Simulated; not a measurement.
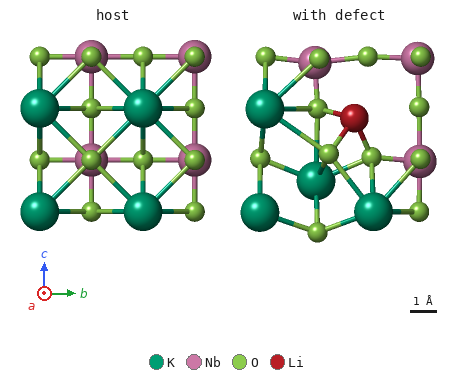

Left: perfect KNbO3. Right: the same region with a pair of point defects, after relaxing the atoms in a supercell of 40 sites. A ball-and-stick model of the atoms within 4.6 Å of one point, in a slice 4.2 Å thick across the line of sight, seen along the a axis.

These are results of an electronic-structure code, DFT, PBEsol, PAW, plane waves, not measurements. Set-up: plane-wave cutoff 420 eV; k-point mesh 1 × 1 × 1; mesh shifted by (0.25, 0.25, 0.25); collinear spin. Fermi-Dirac smearing of 0.01 eV. The axes drawn are those of the host's conventional cell.

> Which defect is it?

A potassium atom is replaced by lithium and a niobium atom is replaced by potassium, the two sites 3.5 Å apart.

The charge state of the cell is 0.

> What does the relaxation do around it?

In the host the K atom has 12 O at 2.82 Å; the Li atom ends with 3 O at 1.87 to 1.94 Å. In the host the Nb atom has 6 O at 1.99 Å; the K atom ends with 6 O at 2.33 to 2.79 Å. Of the host's atoms, an oxygen atom moves furthest from its site, by 1.53 Å. The Li atom itself moves 1.00 Å from where it was put. The K atom itself moves 0.80 Å from where it was put. The cell's net moment is 2.00 μB.

Limits of the set-up: the periodic images lie only 8.0 Å apart, so the values are limited by the cell's size.

Run time: the PBEsol relaxation behind this (40 atoms in its input) took 34 s on one NVIDIA GB200 GPU, with 8 threads of Arm Neoverse V2. The command was `dft run in.yaml --threads 8 --pin off --max-ram 118750MiB --runs-dir r --events-out ev --progress --plain --backend cuda --devices 0, --max-vram 170GiB`. The machine was shared with other jobs. The program was a development build.
